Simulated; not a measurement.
**K on Rh(110): change of the work function**

Wanted: Δφ(θ) for K/Rh(110), starting from the longbridge site.

Method: plane-wave DFT, PBE, built-in PAW.

## Step 1: Starting point

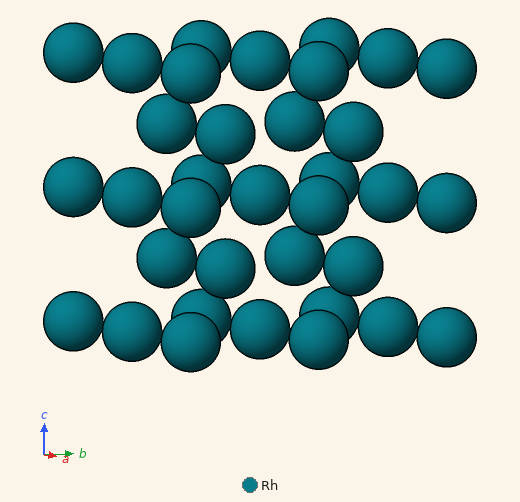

Start, viewed from the side, with the c axis up; rhodium blue. 2×2×1 cells are drawn. Some periodic images of atoms are drawn too.

The cell holds 5 atoms: 5 Rh. Its edges and angles: a = 3.800 Å, b = 2.687 Å, c = 23.374 Å, α = 90.0°, β = 90.0°, γ = 90.0°. Vacuum lies along c.

## Step 2: The clean slab

The bare slab comes first, as the zero from which every change is counted. The two lowest layers are held at bulk places and the upper ones relax. The dipole correction removes the false field that a one-sided slab makes across the periodic vacuum, so each face gets a flat vacuum level of its own.

The input, input.yaml:

```yaml
crystal:
  lattice:
    - [3.8, 0.0, 0.0]
    - [0.0, 2.6870057685, 0.0]
    - [0.0, 0.0, 23.374011537]
  atoms:
    - { symbol: Rh, position: [0.0, 0.0, 0.3850430204] }
    - { symbol: Rh, position: [0.5, 0.5, 0.4425215102] }
    - { symbol: Rh, position: [0.0, 0.0, 0.5] }
    - { symbol: Rh, position: [0.5, 0.5, 0.5574784898] }
    - { symbol: Rh, position: [0.0, 0.0, 0.6149569796] }
kpoints:
  mp_grid: { grid: [8, 11, 1] }
hamiltonian:
  xc: pbe
scf:
  occupations: { method: fermi_dirac, width: 0.1 }
  convergence: { dr2_threshold: 1.0e-08 }
efield:
  axis: 3
  dipole_correction: true
  ramp_position: 0.97
  ramp_width: 0.06
relax:
  f_tol: 0.02
  max_steps: 60
  constraints: [{ sites: [0, 1] }]
output:
  write_potential: true
  write_density: true
  volumetric_format: npy
```

Started as:

```
dft run input.yaml --threads 4 --pin off --max-ram 12288MiB --backend cpu --events-out ev --progress --plain --runs-dir out
```

Numbers of over 12 decimals in the logs are rounded to 6 here.

Output:

```text
Engine: dft, aarch64-unknown-linux-gnu
Pseudopotentials: kind: paw
Pseudopotential: Rh, paw, valence charge 17, recommended cutoff 420 eV (normal), Rh.paw
Functional definition: PBE
  parameter kappa = 0.804
  parameter beta = 0.066725
  exchange = pbe_x(kappa = kappa, mu = beta*pi^2/3)
  correlation = pbe_c(beta = beta)
Crystal: 5 atoms, lattice volume = 238.663 Å³
Basis set: ecut = 420 eV, 4699 PW (Γ), exchange–correlation on 54×36×320 points (8 copies of the dense FFT grid, shifted against one another)
Bands: 51, of which v1, the nominal top of the filled ones, is band 43 counted from 1 (42 counted from 0)
Symmetry: 4 space group operations
k-points: 30 of 88
Non-local potential: Rh, projectors of the file, l = 0: 3, l = 1: 2, l = 2: 2, l = 3: 1
PAW form: soft (Blöchl's): semilocal exchange-correlation on the pseudo side does not see the compensation charge
PAW one-centre angular grid: Rh, 590 points (default); XC on 64 Gauss nodes
Initial density: superposition of atomic densities (neutral atoms: chi_scale 0, normalization atom), corrected by the library's trained network
Initial wavefunctions: pseudopotential atomic-orbital guess
Functional: x = pbe(κ = 0.804, μ = 0.219515), c = pbe(β = 0.066725)
SCF iter   1: F=—  HF=-32011.392462 eV  |F-HF|=—  |Δ(HF+E_count)|=         —  Δρ=6.19e-3  dr2=8.18e-2  ethr=1.77e-3  p=0.000 e·Å  D=4.28e-14 V/Å  ΔV_dip=-0.00 eV  dr2_dipole=2.13e-7  V_vac-E_F(+/−)=4.40/4.40 eV  ⟨swp⟩=8.5  Hψ=6840  notcnv=0
efield: sawtooth ramp at fractional position 0.9700 (set: `efield.ramp_position`, or a place that a band, a saddle search or an elastic batch's reference lends), width 0.0600; the density the first Hamiltonian is built on has a dipole p = 0.000 e·Å; the dipole correction subtracts the counter field D = 4.28e-14 V/Å, which shifts the + side's vacuum level by -0.00 eV against the − side's; the planar-averaged density in the ramp window peaks in size at 1.2e-5 e/Å³
preconditioner: auto → LDOS  [metal: Δε(μ)=0.007 eV  Ē_g=4.968 eV  σ=0.100 eV  W_gap=0.02  n_scr=38 (ndim 8)  ℏωp=16.1 eV  f_vac=0.635  D(μ)=9.37/eV (n_scr^D=66)  β→1.0]
SCF iter   2: F=—  HF=-32011.395018 eV  |F-HF|=—  |Δ(HF+E_count)|=   2.56e-3  Δρ=3.63e-3  dr2=2.13e-2  ethr=9.62e-5  p=-0.000 e·Å  D=-1.35e-6 V/Å  ΔV_dip=0.00 eV  dr2_dipole=1.69e-7  V_vac-E_F(+/−)=4.59/4.59 eV  ⟨swp⟩=2.5  Hψ=2964  notcnv=0  defer=3
SCF iter   3: F=—  HF=-32011.391399 eV  |F-HF|=—  |Δ(HF+E_count)|=   3.62e-3  Δρ=1.38e-3  dr2=4.80e-3  ethr=2.50e-5  p=-0.000 e·Å  D=-8.99e-7 V/Å  ΔV_dip=0.00 eV  dr2_dipole=3.34e-8  V_vac-E_F(+/−)=4.55/4.55 eV  ⟨swp⟩=2.2  Hψ=2563  notcnv=0  defer=3
SCF iter   4: F=—  HF=-32011.390760 eV  |F-HF|=—  |Δ(HF+E_count)|=   6.39e-4  Δρ=5.25e-4  dr2=7.09e-4  ethr=5.64e-6  p=-0.000 e·Å  D=-6.97e-7 V/Å  ΔV_dip=0.00 eV  dr2_dipole=6.08e-9  V_vac-E_F(+/−)=4.57/4.57 eV  ⟨swp⟩=2.1  Hψ=2241  notcnv=0  defer=3
SCF iter   5: F=—  HF=-32011.390749 eV  |F-HF|=—  |Δ(HF+E_count)|=   1.12e-5  Δρ=1.83e-4  dr2=1.38e-4  ethr=8.34e-7  p=-0.000 e·Å  D=-5.27e-7 V/Å  ΔV_dip=0.00 eV  dr2_dipole=1.55e-9  V_vac-E_F(+/−)=4.57/4.57 eV  ⟨swp⟩=1.9  Hψ=1888  notcnv=0  defer=3
SCF iter   6: F=—  HF=-32011.390776 eV  |F-HF|=—  |Δ(HF+E_count)|=   2.73e-5  Δρ=5.25e-5  dr2=1.76e-5  ethr=1.62e-7  p=-0.000 e·Å  D=-3.08e-7 V/Å  ΔV_dip=0.00 eV  dr2_dipole=1.20e-11  V_vac-E_F(+/−)=4.57/4.57 eV  ⟨swp⟩=1.8  Hψ=1895  notcnv=0  defer=3
SCF iter   7: F=—  HF=-32011.390633 eV  |F-HF|=—  |Δ(HF+E_count)|=   1.43e-4  Δρ=1.78e-5  dr2=1.14e-6  ethr=2.07e-8  p=-0.000 e·Å  D=-1.18e-7 V/Å  ΔV_dip=0.00 eV  dr2_dipole=5.38e-11  V_vac-E_F(+/−)=4.57/4.57 eV  ⟨swp⟩=1.8  Hψ=1927  notcnv=0  defer=3
SCF iter   8: F=—  HF=-32011.390470 eV  |F-HF|=—  |Δ(HF+E_count)|=   1.63e-4  Δρ=4.30e-6  dr2=5.93e-8  ethr=1.34e-9  p=-0.000 e·Å  D=-9.61e-9 V/Å  ΔV_dip=0.00 eV  dr2_dipole=3.32e-11  V_vac-E_F(+/−)=4.57/4.57 eV  ⟨swp⟩=2.1  Hψ=2301  notcnv=0  defer=3
SCF iter   9: F=-32011.390470 eV  HF=-32011.390470 eV  |F-HF|=3.90e-8  |Δ(HF+E_count)|=   2.78e-7  Δρ=1.28e-6  dr2=2.50e-9  ethr=1.18e-11  p=0.000 e·Å  D=4.79e-9 V/Å  ΔV_dip=-0.00 eV  dr2_dipole=2.16e-12  V_vac-E_F(+/−)=4.57/4.57 eV  ⟨swp⟩=10.2  Hψ=11427  notcnv=0
SCF 1 converged in 9 iterations: F = -32011.390470 eV  dr2 = 2.50e-9
  greatest PAW one-centre occupation: 1.000 electrons in one spin orbital (limit 2), on the Rh atom at site 2 (counted from 0), in its partial waves of l = 0
relax step   1: F+E_penalty+E_count = -32011.39047028 eV  Δ(F+E_penalty+E_count) = +0.000e0 eV  max|allowed force component| = 8.826e-1 eV/Å  Δτ_max = 0.0000 Å  (9 SCF iters, accepted)
Initial density: handed on by an earlier stage of this run
Initial wavefunctions: those handed on with the density
iter 1 solved again at ethr=2.92e-3 eV; its pass at ethr=3.10e-3 eV (dr2=2.48e0 eV) is discarded
SCF iter   1: F=—  HF=-32011.494470 eV  |F-HF|=—  |Δ(HF+E_count)|=         —  Δρ=1.52e-2  dr2=2.21e0  ethr=2.92e-3  p=-0.000 e·Å  D=-7.07e-7 V/Å  ΔV_dip=0.00 eV  dr2_dipole=5.29e-1  V_vac-E_F(+/−)=4.54/4.54 eV  ⟨swp⟩=1.0  Hψ=5241  notcnv=0  defer=3
efield: sawtooth ramp at fractional position 0.9700 (set: `efield.ramp_position`, or a place that a band, a saddle search or an elastic batch's reference lends), width 0.0600; the density the first Hamiltonian is built on has a dipole p = -0.000 e·Å; the dipole correction subtracts the counter field D = -7.07e-7 V/Å, which shifts the + side's vacuum level by +0.00 eV against the − side's; the planar-averaged density in the ramp window peaks in size at 6.3e-6 e/Å³
preconditioner: auto → LDOS  [metal: Δε(μ)=0.013 eV  Ē_g=5.089 eV  σ=0.100 eV  W_gap=0.03  n_scr=38 (ndim 8)  ℏωp=16.1 eV  f_vac=0.642  D(μ)=9.38/eV (n_scr^D=66)  β→1.0]
SCF iter   2: F=—  HF=-32011.434864 eV  |F-HF|=—  |Δ(HF+E_count)|=   5.96e-2  Δρ=5.67e-3  dr2=4.59e-2  ethr=2.60e-3  p=0.003 e·Å  D=2.31e-3 V/Å  ΔV_dip=-0.05 eV  dr2_dipole=5.64e-4  V_vac-E_F(+/−)=4.54/4.59 eV  ⟨swp⟩=2.6  Hψ=1883  notcnv=0  defer=3
SCF iter   3: F=—  HF=-32011.448913 eV  |F-HF|=—  |Δ(HF+E_count)|=   1.40e-2  Δρ=3.17e-3  dr2=3.09e-2  ethr=5.40e-5  p=0.004 e·Å  D=3.39e-3 V/Å  ΔV_dip=-0.08 eV  dr2_dipole=1.32e-3  V_vac-E_F(+/−)=4.49/4.57 eV  ⟨swp⟩=3.0  Hψ=3105  notcnv=0  defer=3
SCF iter   4: F=—  HF=-32011.447294 eV  |F-HF|=—  |Δ(HF+E_count)|=   1.62e-3  Δρ=1.27e-3  dr2=7.87e-3  ethr=3.63e-5  p=0.002 e·Å  D=1.77e-3 V/Å  ΔV_dip=-0.04 eV  dr2_dipole=7.72e-4  V_vac-E_F(+/−)=4.52/4.56 eV  ⟨swp⟩=1.7  Hψ=1730  notcnv=0  defer=3
[...]
SCF iter   5: F=—  HF=-32011.460242 eV  |F-HF|=—  |Δ(HF+E_count)|=   1.62e-4  Δρ=1.61e-4  dr2=1.05e-4  ethr=7.00e-7  p=-0.001 e·Å  D=-8.57e-4 V/Å  ΔV_dip=0.02 eV  dr2_dipole=3.38e-6  V_vac-E_F(+/−)=4.56/4.54 eV  ⟨swp⟩=2.2  Hψ=2240  notcnv=0  defer=3
SCF iter   6: F=—  HF=-32011.460257 eV  |F-HF|=—  |Δ(HF+E_count)|=   1.50e-5  Δρ=4.33e-5  dr2=6.72e-6  ethr=1.23e-7  p=-0.001 e·Å  D=-8.17e-4 V/Å  ΔV_dip=0.02 eV  dr2_dipole=2.44e-7  V_vac-E_F(+/−)=4.56/4.54 eV  ⟨swp⟩=2.1  Hψ=2251  notcnv=0  defer=3
SCF iter   7: F=—  HF=-32011.459952 eV  |F-HF|=—  |Δ(HF+E_count)|=   3.05e-4  Δρ=1.11e-5  dr2=3.97e-7  ethr=7.91e-9  p=-0.001 e·Å  D=-7.82e-4 V/Å  ΔV_dip=0.02 eV  dr2_dipole=3.89e-8  V_vac-E_F(+/−)=4.56/4.54 eV  ⟨swp⟩=2.0  Hψ=2151  notcnv=0  defer=3
SCF iter   8: F=—  HF=-32011.459954 eV  |F-HF|=—  |Δ(HF+E_count)|=   2.27e-6  Δρ=3.00e-6  dr2=1.84e-8  ethr=4.67e-10  p=-0.001 e·Å  D=-7.80e-4 V/Å  ΔV_dip=0.02 eV  dr2_dipole=1.43e-9  V_vac-E_F(+/−)=4.56/4.54 eV  ⟨swp⟩=2.4  Hψ=2402  notcnv=0  defer=3
SCF iter   9: F=-32011.459954 eV  HF=-32011.459954 eV  |F-HF|=1.72e-8  |Δ(HF+E_count)|=   4.20e-7  Δρ=1.05e-6  dr2=3.28e-9  ethr=1.18e-11  p=-0.001 e·Å  D=-7.77e-4 V/Å  ΔV_dip=0.02 eV  dr2_dipole=3.22e-10  V_vac-E_F(+/−)=4.56/4.54 eV  ⟨swp⟩=10.3  Hψ=11402  notcnv=0
SCF 3 converged in 9 iterations: F = -32011.459954 eV  dr2 = 3.28e-9
relax step   3: F+E_penalty+E_count = -32011.45995446 eV  Δ(F+E_penalty+E_count) = -1.293e-2 eV  max|allowed force component| = 1.278e-1 eV/Å  Δτ_max = 0.0461 Å  (9 SCF iters, accepted)
[...]
relax step   4: F+E_penalty+E_count = -32011.46071463 eV  Δ(F+E_penalty+E_count) = -7.602e-4 eV  max|allowed force component| = 2.234e-2 eV/Å  Δτ_max = 0.0106 Å  (7 SCF iters, accepted)
SCF iter   1: F=—  HF=-32011.461072 eV  |F-HF|=—  |Δ(HF+E_count)|=         —  Δρ=2.88e-4  dr2=4.25e-4  ethr=6.88e-7  p=-0.002 e·Å  D=-1.67e-3 V/Å  ΔV_dip=0.04 eV  dr2_dipole=8.11e-5  V_vac-E_F(+/−)=4.57/4.53 eV  ⟨swp⟩=2.9  Hψ=2870  notcnv=0  defer=3
efield: sawtooth ramp at fractional position 0.9700 (set: `efield.ramp_position`, or a place that a band, a saddle search or an elastic batch's reference lends), width 0.0600; the density the first Hamiltonian is built on has a dipole p = -0.002 e·Å; the dipole correction subtracts the counter field D = -1.67e-3 V/Å, which shifts the + side's vacuum level by +0.04 eV against the − side's; the planar-averaged density in the ramp window peaks in size at 2.2e-6 e/Å³
preconditioner: auto → LDOS  [metal: Δε(μ)=0.008 eV  Ē_g=5.046 eV  σ=0.100 eV  W_gap=0.02  n_scr=38 (ndim 8)  ℏωp=16.1 eV  f_vac=0.639  D(μ)=9.44/eV (n_scr^D=66)  β→1.0]
SCF iter   2: F=—  HF=-32011.461053 eV  |F-HF|=—  |Δ(HF+E_count)|=   1.92e-5  Δρ=1.12e-4  dr2=2.41e-5  ethr=5.00e-7  p=-0.003 e·Å  D=-1.93e-3 V/Å  ΔV_dip=0.05 eV  dr2_dipole=2.53e-6  V_vac-E_F(+/−)=4.57/4.53 eV  ⟨swp⟩=1.6  Hψ=1840  notcnv=0  defer=3
SCF iter   3: F=—  HF=-32011.460930 eV  |F-HF|=—  |Δ(HF+E_count)|=   1.23e-4  Δρ=8.38e-5  dr2=2.05e-5  ethr=2.84e-8  p=-0.002 e·Å  D=-1.79e-3 V/Å  ΔV_dip=0.04 eV  dr2_dipole=2.39e-7  V_vac-E_F(+/−)=4.57/4.53 eV  ⟨swp⟩=3.2  Hψ=3033  notcnv=0  defer=3
SCF iter   4: F=—  HF=-32011.460930 eV  |F-HF|=—  |Δ(HF+E_count)|=   6.50e-7  Δρ=1.44e-5  dr2=6.31e-7  ethr=2.41e-8  p=-0.002 e·Å  D=-1.89e-3 V/Å  ΔV_dip=0.04 eV  dr2_dipole=2.55e-9  V_vac-E_F(+/−)=4.57/4.53 eV  ⟨swp⟩=2.0  Hψ=2076  notcnv=0  defer=3
SCF iter   5: F=—  HF=-32011.460766 eV  |F-HF|=—  |Δ(HF+E_count)|=   1.64e-4  Δρ=7.43e-6  dr2=2.21e-7  ethr=7.42e-10  p=-0.003 e·Å  D=-1.90e-3 V/Å  ΔV_dip=0.04 eV  dr2_dipole=7.14e-9  V_vac-E_F(+/−)=4.57/4.53 eV  ⟨swp⟩=2.0  Hψ=2366  notcnv=0  defer=3
SCF iter   6: F=—  HF=-32011.460767 eV  |F-HF|=—  |Δ(HF+E_count)|=   8.50e-7  Δρ=2.26e-6  dr2=2.75e-8  ethr=2.60e-10  p=-0.003 e·Å  D=-1.92e-3 V/Å  ΔV_dip=0.04 eV  dr2_dipole=7.90e-11  V_vac-E_F(+/−)=4.57/4.53 eV  ⟨swp⟩=2.3  Hψ=2176  notcnv=0  defer=3
SCF iter   7: F=-32011.460767 eV  HF=-32011.460767 eV  |F-HF|=3.95e-8  |Δ(HF+E_count)|=   1.42e-8  Δρ=9.02e-7  dr2=2.68e-9  ethr=1.18e-11  p=-0.003 e·Å  D=-1.92e-3 V/Å  ΔV_dip=0.04 eV  dr2_dipole=1.46e-10  V_vac-E_F(+/−)=4.57/4.53 eV  ⟨swp⟩=9.9  Hψ=10874  notcnv=0
SCF 5 converged in 7 iterations: F = -32011.460767 eV  dr2 = 2.68e-9
relax step   5: F+E_penalty+E_count = -32011.46076700 eV  Δ(F+E_penalty+E_count) = -5.237e-5 eV  max|allowed force component| = 3.840e-3 eV/Å  Δτ_max = 0.0029 Å  (7 SCF iters, accepted)
NSCF: frozen V_eff on 30 k-points
the band table was solved once a step of the walk had ended and its energy, with any forces and stress, was formed, with the checks that follow a solve (7727 applications of the Hamiltonian). They found nothing against the state; the energy, forces and stress were not computed again (output.eigenvalues in the input reference)
WARN: The output density's exchange-correlation potential varies sharply where the density is thin. Do not read a vacuum level from v_tot or v_xc, or from such a field of the output density. On a cell that repeats whose density bears no net charge and no dipole along the vacuum's axis use v_es (v_loc + v_h of the components); under efield.dipole_correction with no amplitude use v_es + v_field, which holds any externa [...]
SCF converged after 7 iterations
Free energy (F): -32011.460767 eV
Harris-Foulkes:  -32011.460767 eV  (|F-HF|=3.95e-8)
Internal energy: -32011.153544 eV  (E = F + TS)
E sigma→0 (E₀):  -32011.307155 eV
Entropy (-TS):   -0.307223 eV (-61.445 meV/atom)
Fermi energy:    3.200343 eV
Dipole field:    D = -0.001936 V/Å  (p = -0.002553 e·Å, saw-weighted, corrected)
Work function:   Φ+ = 4.5735 eV   Φ− = 4.5283 eV
Levels:          The Fermi level and band energies are counted from a zero that moves with the ramp; work functions are not
--- Per-component energies (eV) ---
  E_band       = -2025.954779
  E_kinetic    = 2861.758068
  E_local      = -136115.093852  (includes V_loc(G=0)·N_el)
  E_nonlocal   = 1779.725704
  E_hartree    = 66096.330455
  E_xc         = -1104.326436
  E_vxc        = -1385.595994  (∫ρ·V_xc dr)
  E_paw        = -17937.047429  (= ΣΔE_a)
  E_vpaw       = -1359.409098  (= ΣTr[D̂ρ^β])
  E_aug_tail   = 0.004308  (compensation charges beyond the density's cutoff)
  E_efield     = 0.000002  (sawtooth field / dipole correction)
  E_vefield    = -0.001664  (∫n·V_field dr)
  E_ewald      = 52407.495635
  E_smearing   = -0.307223  (= −TS)
  E_closure    = 0.000000  (closes the sum)
  Σ components = -32011.460767   (vs F -32011.460767, Δ=0.00e0)
--- Forces (eV/Å), atoms counted from 1 ---
  atom   1  Rh     0.00000000     0.00000000     0.77587940
  atom   2  Rh     0.00000000     0.00000000    -0.77524272
  atom   3  Rh     0.00000000     0.00000000    -0.00083059
  atom   4  Rh     0.00000000     0.00000000     0.00384041
  atom   5  Rh     0.00000000     0.00000000    -0.00366389
  max |Σ_I F_I| component: 1.74e-5 eV/Å
--- Band table (eV; the first three rows and the last of 30) ---
  k-point 0: bands = [... 39 lower, 2.3454, 2.5417, 2.5464, 2.7942, 3.2693, 3.5487, 3.5599, 3.7051, ... 4 higher]
  k-point 1: bands = [... 39 lower, 2.2630, 2.7128, 2.7463, 2.8016, 3.0323, 3.4064, 3.7221, 3.7844, ... 4 higher]
  k-point 2: bands = [... 39 lower, 2.6546, 2.7453, 2.7694, 2.8239, 2.9690, 3.2995, 3.6077, 4.1068, ... 4 higher]
  k-point 29: bands = [... 39 lower, 2.9099, 3.6351, 3.6827, 3.6930, 3.7835, 3.8902, 5.3587, 5.6175, ... 4 higher]
--- Relaxed structure (5 steps of the walk, 5 accepted, 0 SCFs on fresh bases) ---
  F+E_penalty+E_count = -32011.46076700 eV   max|allowed force component| = 3.840e-3 eV/Å
  atoms:
    - { symbol: Rh, position: [0.0, 0.0, 0.3850430204] }
    - { symbol: Rh, position: [0.5, 0.5, 0.442522] }
    - { symbol: Rh, position: [0.0, 0.0, 0.498607] }
    - { symbol: Rh, position: [0.5, 0.5, 0.560573] }
    - { symbol: Rh, position: [0.0, 0.0, 0.611085] }
```

Elapsed: 44 s, on 4 threads of Arm Neoverse V1, shared host; peak memory 0.67 GiB.

The steps of the relaxation:

| step | energy less that of the first step (eV) | largest force component (eV/Å) |
| --- | --- | --- |
| 1 | 0.0000 | 0.8826 |
| 2 | -0.0566 | 0.4614 |
| 3 | -0.0695 | 0.1278 |
| 4 | -0.0702 | 0.0223 |
| 5 | -0.0703 | 0.0038 |

Forces are held to the 4 operations that the run works with; a distortion that breaks them can't arise in this run.

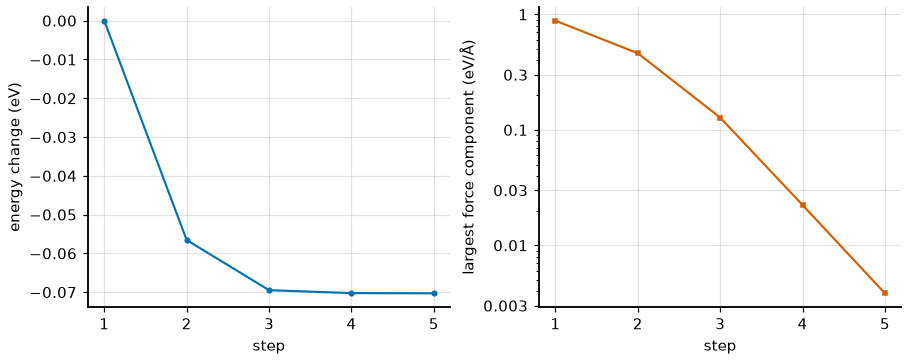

Energy and largest force along the relaxation.

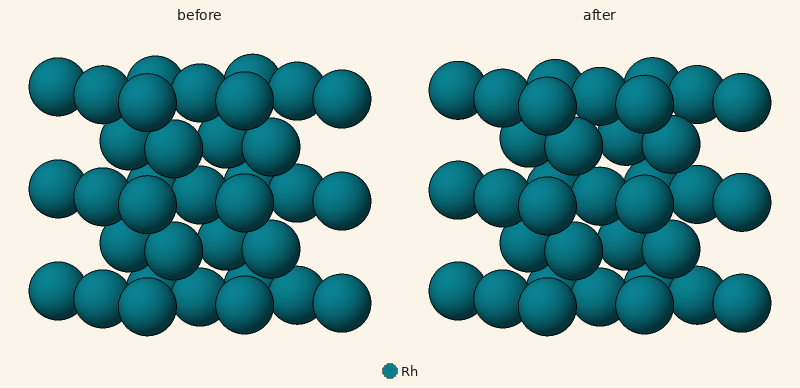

The structure before and after the relaxation, drawn at the same scale.

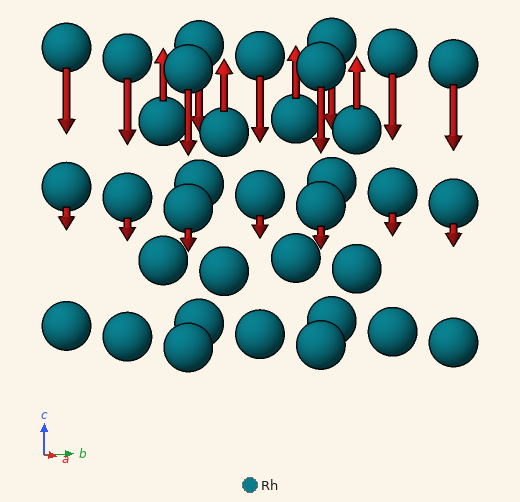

Displacements in the relaxation, exaggerated; the longest in the cell stands for 0.09 Å. 2×2×1 cells are drawn. Some periodic images of atoms are drawn too.

The atoms that moved most (Å):

| atom | dx | dy | dz | length |
| --- | --- | --- | --- | --- |
| Rh5 | 0.000 | 0.000 | -0.090 | 0.090 |
| Rh4 | 0.000 | 0.000 | 0.072 | 0.072 |
| Rh3 | 0.000 | 0.000 | -0.033 | 0.033 |

The relaxed structure:

```xyz
5
Lattice="3.8000 0.0000 0.0000 0.0000 2.6870 0.0000 0.0000 0.0000 23.3740" Properties=species:S:1:pos:R:3
Rh    0.0000    0.0000    9.0000
Rh    1.9000    1.3435   10.3435
Rh    0.0000    0.0000   11.6545
Rh    1.9000    1.3435   13.1028
Rh    0.0000    0.0000   14.2835
```

Numbers from this step:

| Quantity | Value |
| --- | --- |
| energy at zero smearing | -32011.3072 eV |
| work function, upper face | 4.574 eV |
| work function, lower face | 4.528 eV |
| dipole along the normal | -0.002553 e·Å |
| step between the vacuum levels | 0.04525 eV |

Running mean over 1.344 Å of the planar mean; the ramp of the sawtooth is left out. Table of electron's electrostatic potential energy less the Fermi level by z:

| z (Å) | electron's electrostatic potential energy less the Fermi level (eV) |
| --- | --- |
| 3 | 4.53 |
| 4 | 4.53 |
| 5 | 4.53 |
| 6 | 4.50 |
| 7 | 4.22 |
| 8 | -0.256 |
| 9 | -11.3 |
| 10 | -13.0 |
| 11 | -13.6 |
| 12 | -12.2 |
| 13 | -13.3 |
| 14 | -14.3 |
| 15 | -3.92 |
| 16 | 3.92 |
| 17 | 4.53 |
| 18 | 4.57 |
| 19 | 4.57 |
| 20 | 4.57 |

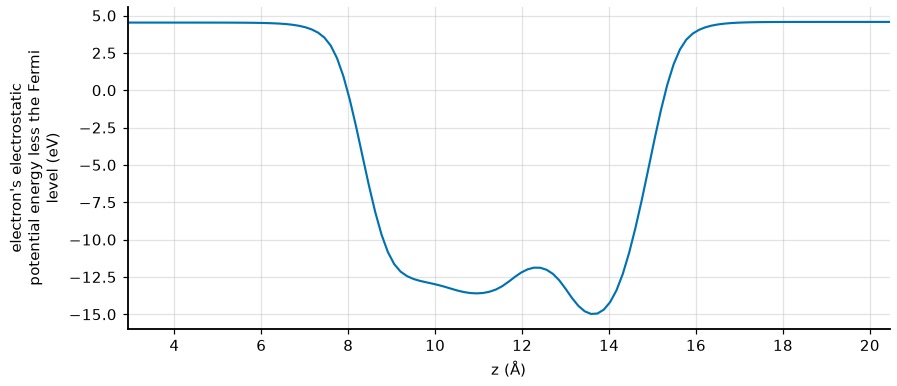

Electron's electrostatic potential energy less the Fermi level against z.

The relaxation took 5 steps and lowered the energy by 0.070 eV; the largest force on the free atoms ends at 0.0038 eV/Å.

The work function of the upper face is 4.57 eV.

(Continued in part 2 of 6.)

[Logs are printed without paths, hosts, clocks, repeated set-up lines and the standing remarks that a program may print on its own settings, such as how far it seeks lower states.]

[Hosts, paths, dates, database ids (printed as entryN), source tags and the programs' standing remarks are cut or masked in the printed files.]

[Maps of the electrostatic potential energy from the program leave out the sawtooth potential of an applied field or a dipole correction, so their vacuum need not be flat; planar profiles and work functions include it.]
